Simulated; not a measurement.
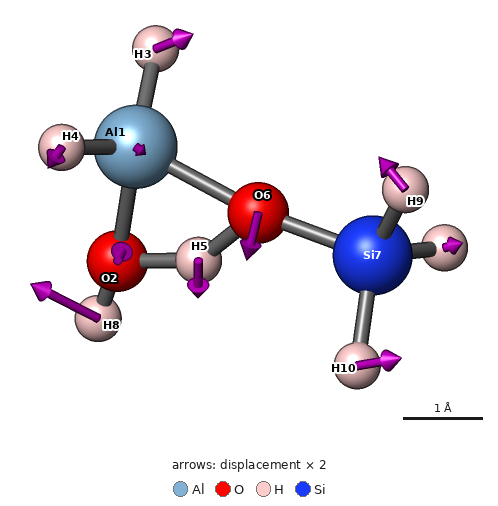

This is a constrained relaxation of AlSiH7O2. The starting structure is drawn; purple arrows show the displacements, magnified 2 times. The two geometries are superimposed by the best rigid fit.

The picture is a ball-and-stick view, seen at a tilt.

The reaction that was planned forms Al1–O6, O2–H5 and breaks Al1–O2, H5–O6 (atoms numbered from 1 in input order).

Theory: RKS PBE0-D4/def2-SVP. Settings: held fixed: the distance between atoms 1 (Al) and 6 (O), the distance between atoms 2 (O) and 5 (H), the distance between atoms 1 (Al) and 2 (O), the distance between atoms 5 (H) and 6 (O), counting from 1; force threshold 0.04 eV/Å; at most 150 steps.

> What did the optimiser do to the structure, and how much energy did it gain?

The largest move after the best rigid fit is that of an H atom, 0.57 Å. Largest moves by element: H 0.57 Å, O 0.34 Å, Al 0.09 Å, Si 0.01 Å. Among the contacts that change: Al–H 1.541 → 1.597 Å, O–Si 1.629 → 1.673 Å, H–Si 1.459 → 1.491 Å, H–O 0.956 → 0.961 Å. Bond angles that change, for instance: Al–O–H 171.7° → 127.7°, Al–O–Si 170.4° → 148.7°, O–H–O 147.6° → 132.4°. After 8 accepted moves (10 points after the start) the energy has fallen by 49.3 kJ/mol. Largest force component left free by the constraints: 2.4 eV/Å at the start, 0.028 eV/Å at the end. The line search rejected the trial steps at points 4, 8 of the run, counted from 0.

Cost: the PBE0-D4/def2-SVP run behind this (11 atoms in its input) took 17 s of wall time on 4 threads of Arm Neoverse V1. Launch command: `dft run in.yaml --threads 4 --pin off --events-out ev --progress --plain --max-ram 9574MiB`. The host was shared with other jobs. The program was a development build.
